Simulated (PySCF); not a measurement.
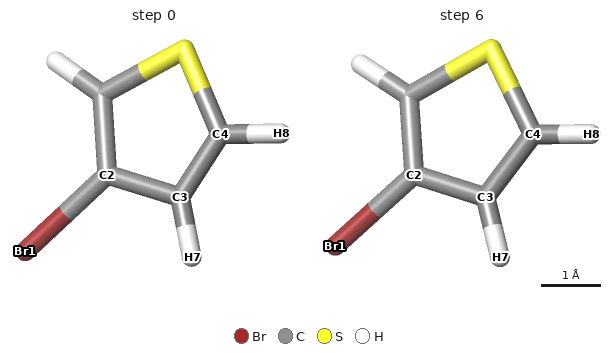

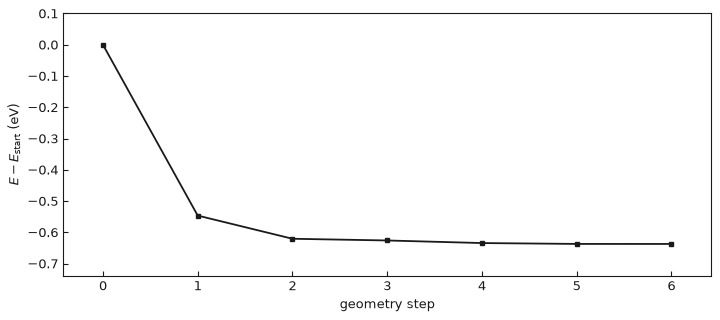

First and last geometry of a relaxation of C4H3BrS, with the history of the run. A stick model, seen at a tilt.

The start comes from MMFF94s. Its atoms were then displaced at random by about 0.03 Å.

These are results of PySCF 2.14.0, density-fitted response routines, PBE0-D3(BJ)/def2-SVP geometry optimisation, gas phase, not measurements. 

> What do the curves and the structures tell?

It converged. The largest move after the best rigid fit is that of the Br atom, 0.10 Å. Largest moves by element: Br 0.10 Å, C 0.09 Å, H 0.08 Å, S 0.04 Å. Near-neighbour distances that change, for instance: Br–C 1.982 → 1.875 Å, C–C 1.285 → 1.368 Å, C–S 1.648 → 1.717 Å, C–H 1.133 → 1.089 Å. Among the angles between lasting bonds that change: C–C–H 133.3° → 124.6°, C–C–S 120.7° → 112.0°, C–C–C 106.5° → 111.5°. The energy falls by 0.637 eV in 6 geometry steps. Cost: 72 s on 1 thread of Intel(R) Xeon(R) Platinum 8259CL CPU @ 2.50GHz (shared host).
